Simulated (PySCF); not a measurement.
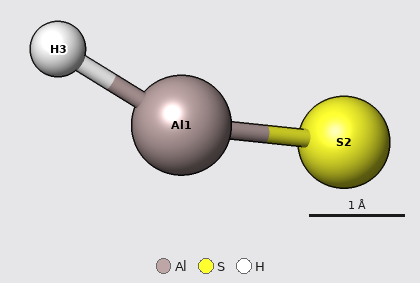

The starting structure (ball-and-stick view, seen at a tilt; atoms are numbered from 1 in the order of the input). Sticks mark near contacts. Bond lengths as drawn: Al–H 1.58 Å and Al–S 2.03 Å.

AlHS: geometry relaxation

- system: AlHS
- method: RKS PBE0-D4/def2-TZVP, density fitting (PySCF 2.14.0)

Input
```python
import json, numpy as np
from pyscf import gto, scf, dft, mp, cc
EV, BOHR = 27.211386245988, 0.529177210903
mol = gto.M(atom="""
Al -0.652858 0.950722 0.308004
S -1.470006 1.506917 -1.468967
H -0.465425 1.153910 1.866559
""", basis="def2-tzvp", charge=0, spin=0, max_memory=7225, verbose=0)
def mean_field(mol, dm=None):
    mf = dft.RKS(mol, xc="pbe0").density_fit()
    mf.conv_tol = 1e-9; mf.grids.level = 4
    mf.kernel(dm0=dm)
    if not mf.converged: mf = mf.newton().run(mf.mo_coeff, mf.mo_occ)
    assert mf.converged
    return mf
def d4(mol):
    from pyscf.dispersion.dftd4 import DFTD4Dispersion
    real = gto.M(atom=[(mol.atom_pure_symbol(i), mol.atom_coord(i)) for i in range(3)], unit='B', charge=mol.charge, spin=None, basis='def2-svp', verbose=0)
    r = DFTD4Dispersion(real, xc="pbe0", atm=True).get_dispersion(grad=True); return r["energy"], r["gradient"]
def energy_and_gradient(mol, dm=None):
    mf = mean_field(mol, dm); e, g = d4(mol)
    return mf, (mf.e_tot + e) * EV, (mf.nuc_grad_method().kernel()[:3] + g) * EV / BOHR
out = {}
# rational-function steps on a BFGS-updated Hessian; the first Hessian (eV/A^2) comes from GFN2-xTB
H = np.load("h0.npy"); x = mol.atom_coords(unit="A").ravel(); dm = old = None; trust = 0.2; steps = []
for it in range(90):
    mol.set_geom_(x.reshape(-1, 3), unit="A"); mf, e, g = energy_and_gradient(mol, dm); g = g.ravel(); dm = mf.make_rdm1()
    print(f"relax step {it + 1}: E = {e:.6f} eV, largest force component {abs(g).max():.4f} eV/A", flush=True); steps.append([e, x.reshape(-1, 3).tolist(), (-g).reshape(-1, 3).tolist()])
    if abs(g).max() < 0.008: out['converged'] = True; break
    if old is not None:
        s, z = x - old[0], g - old[1]
        if s @ z > 1e-8: H = H + np.outer(z, z) / (s @ z) - np.outer(H @ s, H @ s) / (s @ H @ s)
        trust = max(0.03, trust / 2) if e > old[2] + 1e-4 else min(0.35, trust * 1.3)
    w, V = np.linalg.eigh(H); w = np.maximum(abs(w), 0.08); f = V.T @ g; M = np.diag(np.append(w, 0.0)); M[-1, :-1] = M[:-1, -1] = f
    dx = V @ (-f / (w - np.linalg.eigvalsh(M)[0])); big = np.linalg.norm(dx.reshape(-1, 3), axis=1).max(); dx *= min(1, trust / big)
    old = (x, g, e); x = x + dx
out.update(energy=e, forces=steps[-1][2], positions=steps[-1][1], steps=steps)
out['s2'] = mf.spin_square()[0]; out['nelec'] = mol.nelec
print(f"Total energy {out['energy']:.6f} eV, <S^2> {out['s2']:.4f}")
json.dump(out, open("out.json", "w"), default=float)
```

Hardware: 4 threads of Arm Neoverse V1, 23 GiB of memory available, shared host.

Launch command:
```bash
OMP_NUM_THREADS=4 python run.py
```

Output
```
relax step 1: E = -17442.280410 eV, largest force component 0.8351 eV/A
relax step 2: E = -17442.446687 eV, largest force component 0.6019 eV/A
relax step 3: E = -17442.436936 eV, largest force component 1.3006 eV/A
relax step 4: E = -17442.473618 eV, largest force component 0.5120 eV/A
relax step 5: E = -17442.415136 eV, largest force component 0.5259 eV/A
relax step 6: E = -17442.453181 eV, largest force component 0.7474 eV/A
relax step 7: E = -17442.474822 eV, largest force component 0.2016 eV/A
relax step 8: E = -17442.478664 eV, largest force component 0.0590 eV/A
relax step 9: E = -17442.478812 eV, largest force component 0.0108 eV/A
relax step 10: E = -17442.478821 eV, largest force component 0.0048 eV/A
```

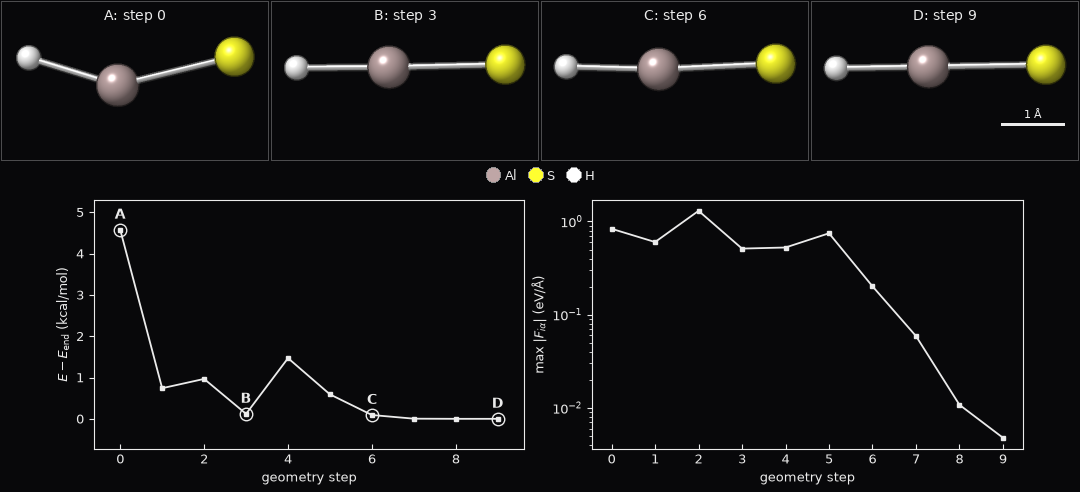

Frames of the relaxation (ball-and-stick view, seen at a tilt) above the curves, on which the letters mark them (the first geometry is step 0 here and step 1 in the log).

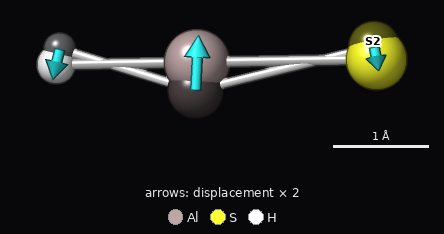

Start (faint) and end (solid) with the displacements as teal arrows, magnified 2 times (ball-and-stick view, seen at a tilt). The two geometries are laid on each other by the best rigid fit. Over 9 geometry steps the energy falls by 4.58 kcal/mol. The largest force component goes from 0.84 to 0.0048 eV/Å. The atom that moves furthest after the best rigid fit is Al1 (0.30 Å). By element the largest moves are Al 0.30 Å, H 0.17 Å, S 0.13 Å. Among the contacts that change: Al1–S2 2.033 → 1.999 Å, Al1–H3 1.583 → 1.569 Å. Among the angles that change: S2–Al1–H3 150.8° → 180.0°. (Atoms are counted from 1 in the order of the input.)

```
Total energy -17442.478821 eV, <S^2> 0.0000
```

Trajectory as extended XYZ (Å, eV, eV/Å), 10 frames, from step=1 to step=10
```
3
Properties=species:S:1:pos:R:3:forces:R:3 step=1 energy=-17442.28041
Al   -0.6529    0.9507    0.3080   -0.7142   0.8351  -0.3391
S    -1.4700    1.5069   -1.4690    0.4570  -0.4608   0.4719
H    -0.4654    1.1539    1.8666    0.2575  -0.3743  -0.1326
3
Properties=species:S:1:pos:R:3:forces:R:3 step=2 energy=-17442.44669
Al   -0.7660    1.1103    0.3495   -0.3100   0.3123  -0.3241
S    -1.4344    1.4419   -1.5353    0.2879  -0.2028   0.6019
H    -0.3874    1.0593    1.8917    0.0224  -0.1094  -0.2779
3
Properties=species:S:1:pos:R:3:forces:R:3 step=3 energy=-17442.43694
Al   -0.8023    1.1550    0.3240    0.4367  -0.2078   1.3006
S    -1.5425    1.6061   -1.4572   -0.1558   0.0785  -0.4477
H    -0.2410    0.8511    1.8385   -0.2807   0.1296  -0.8529
3
Properties=species:S:1:pos:R:3:forces:R:3 step=4 energy=-17442.47362
Al   -0.8247    1.1839    0.3645    0.2044  -0.0953   0.5120
S    -1.4656    1.5040   -1.4807   -0.1801   0.0872  -0.4859
H    -0.2943    0.9252    1.8212   -0.0241   0.0082  -0.0261
3
Properties=species:S:1:pos:R:3:forces:R:3 step=5 energy=-17442.41514
Al   -0.6953    1.2921    0.3535   -0.5259  -0.2903  -0.3474
S    -1.4647    1.3989   -1.5151    0.3585   0.0991   0.4904
H    -0.4219    0.9224    1.8664    0.1675   0.1916  -0.1431
3
Properties=species:S:1:pos:R:3:forces:R:3 step=6 energy=-17442.45318
Al   -0.7598    1.2409    0.3728   -0.4146  -0.0787  -0.7474
S    -1.4162    1.4061   -1.5411    0.3123   0.0041   0.7023
H    -0.4055    0.9665    1.8731    0.1021   0.0744   0.0452
3
Properties=species:S:1:pos:R:3:forces:R:3 step=7 energy=-17442.47482
Al   -0.7814    1.1971    0.3573   -0.0446  -0.0753   0.2016
S    -1.4450    1.5029   -1.4980    0.0036   0.0393  -0.1297
H    -0.3565    0.9130    1.8459    0.0413   0.0361  -0.0720
3
Properties=species:S:1:pos:R:3:forces:R:3 step=8 energy=-17442.47866
Al   -0.8127    1.1783    0.3659    0.0141   0.0029   0.0590
S    -1.4603    1.4845   -1.4998    0.0012  -0.0045  -0.0051
H    -0.3076    0.9484    1.8380   -0.0150   0.0016  -0.0539
3
Properties=species:S:1:pos:R:3:forces:R:3 step=9 energy=-17442.47881
Al   -0.8141    1.1839    0.3689    0.0032  -0.0050   0.0045
S    -1.4487    1.4829   -1.5020   -0.0042   0.0037  -0.0108
H    -0.3146    0.9452    1.8369    0.0013   0.0014   0.0064
3
Properties=species:S:1:pos:R:3:forces:R:3 step=10 energy=-17442.47882
Al   -0.8129    1.1827    0.3688   -0.0020   0.0007  -0.0048
S    -1.4461    1.4849   -1.5028    0.0017  -0.0005   0.0041
H    -0.3161    0.9453    1.8383    0.0005   0.0000   0.0007
```

Results in brief

```tsv
quantity	value
outcome	converged
total energy	−17442.4788 eV
largest force (length of the vector) at the end	0.005 eV/Å
wall time	16 s (CPU time 49 s)
peak memory	0.78 GiB
```
